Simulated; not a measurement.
## F2: geometry relaxation

System: F2, SMILES FF.
Method: RKS PBE-D4/def2-SVPD.

The geometry comes from this level: GFN2-xTB. Figures and captions count atoms from 1; the log counts them from 0 in places.

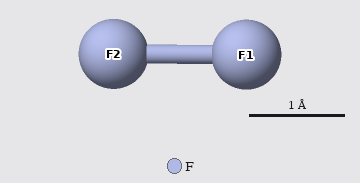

**Figure 1.** The input geometry (ball-and-stick view, seen on its broad side; atoms are numbered from 1 in the order of the input).

**Input**
```yaml
crystal:
  periodic: [false, false, false]
  atoms:
    - { symbol: F, position_ang: [0.0, 0.0, 0.0] }
    - { symbol: F, position_ang: [0.0, 0.0, 1.40342] }
basis:
  gaussian: { orbitals: def2-SVPD }
hamiltonian:
  xc: pbe
  dispersion: d4
relax:
  f_tol: 0.03
  max_steps: 200
```

Run on 2 threads of Intel Xeon (Sapphire Rapids), 64 GiB of memory available, shared host.

Launch command:
```bash
dft run input.yaml --threads 2 --pin off --max-ram 5120MiB --backend cpu --events-out ev --progress --plain --runs-dir out
```

**What the program printed**
```
The last accepted step is kept in [file] (removed where the run ends without a failure and the disk answers)
Engine: dft, x86_64-unknown-linux-gnu
Functional definition: PBE
  parameter kappa = 0.804
  parameter beta = 0.06672455060314922
  exchange = pbe_x(kappa = kappa, mu = beta*pi^2/3)
  correlation = pbe_c(beta = beta)
370 factors; their error is unknown
mean field evaluation 1: about -5419.9400 eV, gradient 1.4e1 eV
mean field evaluation 2: about -5420.0609 eV, gradient 1.0e1 eV
mean field evaluation 4: about -5420.2060 eV, gradient 5.6e-1 eV
mean field evaluation 8: about -5420.1833 eV, gradient 9.2e-4 eV
mean field -5420.18325578 eV, -199.1880607177 hartree, gradient 2.8e-5 eV, S^2 0.000000; 0 other end points of the search recorded, 0 dependent functions left out
the calculation of the forces begins
reference -5420.18329011 eV, -199.1880619793 hartree; 9, 9 occupied and 37, 37 virtual orbitals, 370 factors
relax step   1: F+E_penalty+E_count = -5420.18843959 eV  Δ(F+E_penalty+E_count) = +0.000e0 eV  max|allowed force component| = 4.183e-1 eV/Å  Δτ_max = 0.0000 Å  (22 SCF iters, accepted)
these checks for a lower state are left out or cut short: starts, cluster_reference, orbital_swaps, neighbouring_geometries, increment
370 factors; their error is unknown
mean field evaluation 16: about -5420.1853 eV, gradient 8.7e-2 eV
mean field -5420.18529375 eV, -199.1881356119 hartree, gradient 2.0e-5 eV, S^2 0.000000; 0 other end points of the search recorded, 0 dependent functions left out
the calculation of the forces begins
reference -5420.18532808 eV, -199.1881368733 hartree; 9, 9 occupied and 37, 37 virtual orbitals, 370 factors
relax step   2: F+E_penalty+E_count = -5420.19047700 eV  Δ(F+E_penalty+E_count) = -2.037e-3 eV  max|allowed force component| = 1.805e-1 eV/Å  Δτ_max = 0.0034 Å  (25 SCF iters, accepted)
these checks for a lower state are left out or cut short: starts, cluster_reference, orbital_swaps, neighbouring_geometries, increment
370 factors; their error is unknown
mean field -5420.18577678 eV, -199.1881533630 hartree, gradient 1.9e-5 eV, S^2 0.000000; 0 other end points of the search recorded, 0 dependent functions left out
the calculation of the forces begins
reference -5420.18581111 eV, -199.1881546242 hartree; 9, 9 occupied and 37, 37 virtual orbitals, 370 factors
relax step   3: F+E_penalty+E_count = -5420.19095958 eV  Δ(F+E_penalty+E_count) = -4.826e-4 eV  max|allowed force component| = 4.912e-3 eV/Å  Δτ_max = 0.0026 Å  (26 SCF iters, accepted)
370 factors; their error is unknown
mean field evaluation 32: about -5419.9510 eV, gradient 1.4e1 eV
```

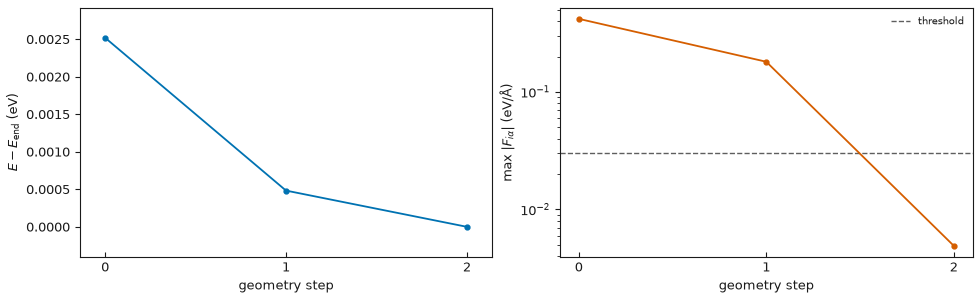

**Figure 2.** Progress of the relaxation, step by step (the first geometry is step 0 here and step 1 in the log). After 2 geometry steps the energy has fallen by 0.003 eV. The largest force component goes from 0.42 to 0.0049 eV/Å. The largest moves after the best rigid fit, 0.006 Å, are those of F1 and F2. Among the contacts that change: F1–F2 1.403 → 1.415 Å. (Atoms are counted from 1 in the order of the input.)

```
mean field -5420.18577678 eV, -199.1881533630 hartree, gradient 2.0e-5 eV, S^2 0.000000; 1 other end points of the search recorded, 0 dependent functions left out
the calculation of the forces begins
reference -5420.18581111 eV, -199.1881546242 hartree; 9, 9 occupied and 37, 37 virtual orbitals, 370 factors
Total energy: -5420.19099390 eV, -199.1883450884 hartree
Atom 0 at    -0.000000     0.000000    -0.006029 Å, force    -0.000000    -0.000000    -0.004912 eV/Å
Atom 1 at     0.000000    -0.000000     1.409449 Å, force     0.000000     0.000000     0.004912 eV/Å
Dipole moment:    -0.000000    -0.000000     0.000000 e Å
```

**Trajectory as extended XYZ (Å, eV, eV/Å), 3 frames, from step=1 to step=3**
```
2
Properties=species:S:1:pos:R:3:forces:R:3 step=1 energy=-5420.18844
F     0.0000    0.0000    0.0000    0.0000   0.0000  -0.4183
F     0.0000    0.0000    1.4034    0.0000   0.0000   0.4183
2
Properties=species:S:1:pos:R:3:forces:R:3 step=2 energy=-5420.19048
F     0.0000    0.0000   -0.0034    0.0000   0.0000  -0.1805
F     0.0000    0.0000    1.4068    0.0000   0.0000   0.1805
2
Properties=species:S:1:pos:R:3:forces:R:3 step=3 energy=-5420.19096
F     0.0000    0.0000   -0.0060    0.0000   0.0000  -0.0049
F     0.0000    0.0000    1.4094    0.0000   0.0000   0.0049
```

**Key numbers**

| quantity | value |
| --- | --- |
| outcome | converged |
| total energy | −5420.1910 eV |
| mean-field energy | −5420.1858 eV |
| SCF solution under orbital rotations | stable |
| largest force (length of the vector) at the end | 0.005 eV/Å |
| wall time | 0.62 s (CPU time 0.95 s) |
| peak memory | 0.092 GiB |
